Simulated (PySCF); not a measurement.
# What a change does: excited-state calculation on C2H4Cl2O2Si

System: C2H4Cl2O2Si.
Method of run A: TDDFT PBE0/def2-SVP, vertical, gas phase, core orbitals frozen in the response (PySCF 2.14.0).

The geometry comes from this level: PBE0-D3(BJ)/def2-SVP. Text and figures count atoms from 1; the logs count them from 0 in places.

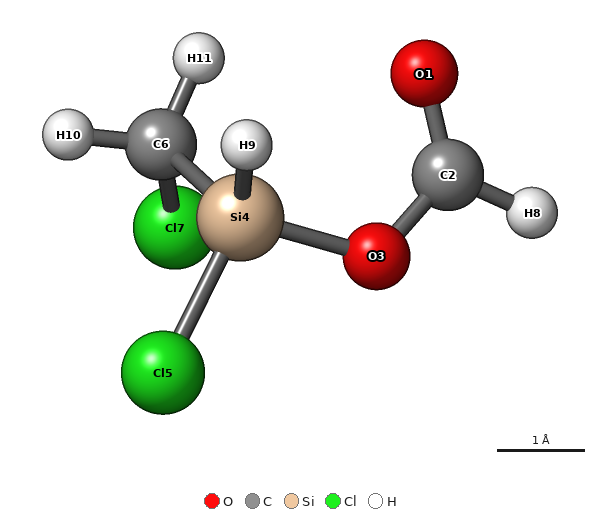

Fig. 1: The structure as given in the input (ball-and-stick view, seen at a tilt; atoms are numbered from 1 in the order of the input). Bond lengths as drawn: Cl–Si 2.05 Å, C–Cl 1.79 Å, C–H 1.10 to 1.11 Å, C–O 1.20 to 1.33 Å, C–Si 1.87 Å, H–Si 1.48 Å and O–Si 1.71 Å.

The input, run A:
```
{"job": {"kind": "uv", "xc": "PBE0", "basis": "def2-SVP"}, "charge": 0, "multiplicity": 1}
O      1.858121     0.390217     0.977857
C      1.986416    -0.093927    -0.112550
O      1.022857    -0.744699    -0.758326
Si    -0.522685    -0.862593    -0.041856
Cl    -1.651018    -1.790161    -1.477215
C     -1.205105     0.844316     0.317253
Cl    -1.023753     1.890891    -1.117425
H      2.920496    -0.062496    -0.709150
H     -0.460863    -1.725131     1.161670
H     -2.270085     0.798490     0.588958
H     -0.642360     1.295385     1.147367
```

The first line tells a small driver script what to run in PySCF; the rest is the geometry in Å.

Launched with:
```bash
OMP_NUM_THREADS=1 python <driver script> task.json out
```

Hardware: 1 CPU thread, shared host.

Output (run A):
```
coarse grid: 11696 points
cycle   1  E = -1437.5005757754  dE =  9.316e-01  |g| = 9.050e-01  |ddm| = 3.498e+00
cycle   2  E = -1437.1925458310  dE =  3.080e-01  |g| = 1.551e+00  |ddm| = 1.984e+00
cycle   3  E = -1437.6530308307  dE = -4.605e-01  |g| = 2.612e-01  |ddm| = 1.337e+00
cycle   4  E = -1437.6655717846  dE = -1.254e-02  |g| = 8.027e-02  |ddm| = 2.470e-01
cycle   5  E = -1437.6666910404  dE = -1.119e-03  |g| = 1.842e-02  |ddm| = 6.444e-02
cycle   6  E = -1437.6667717638  dE = -8.072e-05  |g| = 3.999e-03  |ddm| = 2.468e-02
cycle   7  E = -1437.6667758220  dE = -4.058e-06  |g| = 9.259e-04  |ddm| = 5.242e-03
final grid: 101744 points
cycle   8  E = -1437.8355341178  dE = -5.680e-06  |g| = 1.062e-02  |ddm| = 1.944e-02
cycle   9  E = -1437.8354984229  dE =  3.569e-05  |g| = 1.733e-02  |ddm| = 1.969e-02
cycle  10  E = -1437.8355553140  dE = -5.689e-05  |g| = 2.018e-03  |ddm| = 1.253e-02
cycle  11  E = -1437.8355561136  dE = -7.997e-07  |g| = 3.086e-04  |ddm| = 1.638e-03
cycle  12  E = -1437.8355561332  dE = -1.958e-08  |g| = 4.969e-05  |ddm| = 3.536e-04
cycle  13  E = -1437.8355561337  dE = -5.516e-10  |g| = 2.099e-05  |ddm| = 7.355e-05
converged SCF energy = -1437.8355561337

Static polarisability (au): isotropic 62.030, principal 56.594 60.913 68.585

Singlet excitations
state   eV       nm        f      main configurations
  1   5.8201    213.0   0.00073   H-1->L 0.48, H-2->L 0.48
  2   6.8494    181.0   0.00930   H->L+1 0.50, H->L 0.48
  3   6.8710    180.4   0.01198   H->L 0.52, H->L+1 0.47
  4   7.1475    173.5   0.00008   H-1->L+1 0.65, H-2->L+1 0.31
  5   7.2567    170.9   0.00088   H-1->L 0.50, H-2->L 0.49
  6   7.7089    160.8   0.00486   H-2->L+1 0.66, H-1->L+1 0.32
  7   7.9001    156.9   0.00506   H->L+2 0.78, H-3->L 0.10
  8   7.9353    156.2   0.00675   H-3->L 0.63, H->L+2 0.16
  9   8.1317    152.5   0.01028   H-1->L+2 0.33, H-5->L 0.30, H-2->L+2 0.26
 10   8.1712    151.7   0.00512   H-3->L+1 0.90

Triplet excitations (Tamm-Dancoff, eV): 5.2145 6.0567 6.0654 6.4054
```

Run B used a changed input.

The two runs side by side:

| quantity | run A | run B |
| --- | --- | --- |
| outcome | converged | converged |
| total energy (hartree) | −1437.835556 | −1438.430695 |
| HOMO (eV) | −8.30 | −8.48 |
| LUMO (eV) | −0.40 | −0.72 |
| dipole moment (D) | 1.08 | 1.09 |
| lowest excitation (eV) | 5.82 | 5.75 |
| SCF iterations | 13 | 13 |
| strongest computed line (eV) | 6.87 | 7.61 |
| basis functions | 130 | 209 |
| wall time (shared host) | 19 s | 44 s |

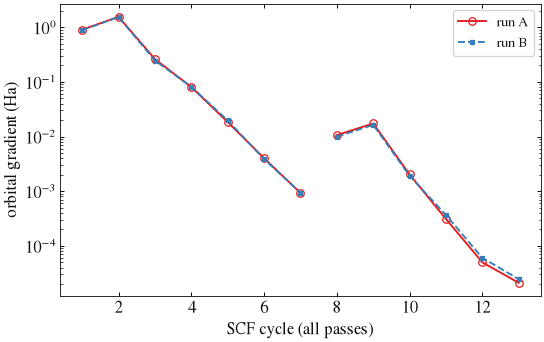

Fig. 2: Convergence of the two runs: orbital gradient against the SCF cycle. A break in a curve parts two SCF passes (coarse and final grid). Run A takes 13 cycles in all, and run B takes 13.

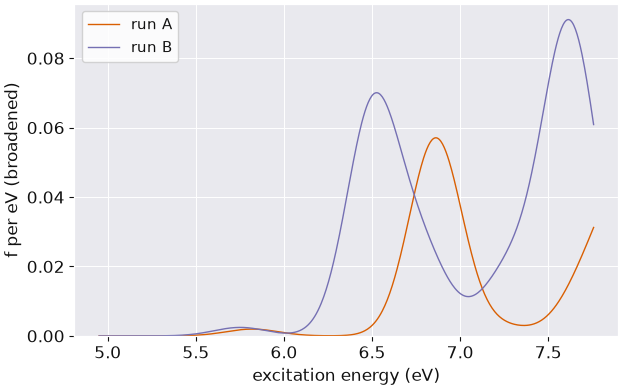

Fig. 3: Absorption of the two runs from their computed states, each broadened by a Gaussian of 0.35 eV full width; the range ends where the shorter list of states ends.

Which change of the input explains these differences?

The change (lines with − go, lines with + come):
```diff
-"basis": "def2-SVP"
+"basis": "aug-cc-pVDZ"
```

The total energy of run B is 373.5 kcal/mol lower, which measures the change of settings and not a stability. The HOMO goes from −8.30 to −8.48 eV. The LUMO goes from −0.40 to −0.72 eV. The lowest excitation goes from 5.82 to 5.75 eV. The strongest computed line goes from 6.87 to 7.61 eV (the strongest in each run, whichever transition that is). Diffuse functions give room to the loosely bound empty orbitals, which lowers the LUMO. The number of SCF iterations is the same. The basis functions go from 130 to 209.

Output (run B):
```
coarse grid: 11696 points
cycle   1  E = -1438.2499499215  dE =  1.025e+00  |g| = 8.835e-01  |ddm| = 6.979e+00
cycle   2  E = -1437.9466988891  dE =  3.033e-01  |g| = 1.536e+00  |ddm| = 3.050e+00
cycle   3  E = -1438.3953042436  dE = -4.486e-01  |g| = 2.460e-01  |ddm| = 1.851e+00
cycle   4  E = -1438.4061917122  dE = -1.089e-02  |g| = 8.109e-02  |ddm| = 3.703e-01
cycle   5  E = -1438.4073234124  dE = -1.132e-03  |g| = 1.967e-02  |ddm| = 1.229e-01
cycle   6  E = -1438.4074182789  dE = -9.487e-05  |g| = 3.847e-03  |ddm| = 4.695e-02
cycle   7  E = -1438.4074221764  dE = -3.897e-06  |g| = 9.374e-04  |ddm| = 7.886e-03
final grid: 101744 points
cycle   8  E = -1438.4306759029  dE = -6.468e-06  |g| = 9.911e-03  |ddm| = 9.306e-02
cycle   9  E = -1438.4306437570  dE =  3.215e-05  |g| = 1.633e-02  |ddm| = 3.324e-02
cycle  10  E = -1438.4306947285  dE = -5.097e-05  |g| = 1.907e-03  |ddm| = 1.963e-02
cycle  11  E = -1438.4306954348  dE = -7.063e-07  |g| = 3.647e-04  |ddm| = 2.561e-03
cycle  12  E = -1438.4306954623  dE = -2.749e-08  |g| = 6.008e-05  |ddm| = 6.212e-04
cycle  13  E = -1438.4306954631  dE = -7.967e-10  |g| = 2.454e-05  |ddm| = 1.630e-04
converged SCF energy = -1438.4306954631

Static polarisability (au): isotropic 81.448, principal 74.944 80.235 89.165

Singlet excitations
state   eV       nm        f      main configurations
  1   5.7518    215.6   0.00091   H-1->L 0.72, H-2->L 0.18
  2   6.5044    190.6   0.02418   H->L+1 0.88
  3   6.7502    183.7   0.00565   H->L 0.92
  4   6.8350    181.4   0.00316   H-2->L+1 0.49, H-1->L+1 0.37
  5   7.1816    172.6   0.00048   H-2->L 0.73, H-1->L 0.18
  6   7.2626    170.7   0.00520   H-1->L+1 0.53, H-2->L+1 0.42
  7   7.4081    167.4   0.00220   H->L+2 0.88
  8   7.6065    163.0   0.02711   H->L+3 0.67, H->L+4 0.15
  9   7.6940    161.1   0.00594   H-3->L 0.39, H-3->L+1 0.21, H-1->L+3 0.14
 10   7.7574    159.8   0.00091   H-1->L+3 0.42, H-3->L+1 0.34

Triplet excitations (Tamm-Dancoff, eV): 5.1841 5.8458 6.0308 6.2065
```

Hardware used for the timed runs behind this: one thread of Arm Neoverse V1. The machines were shared with other jobs.
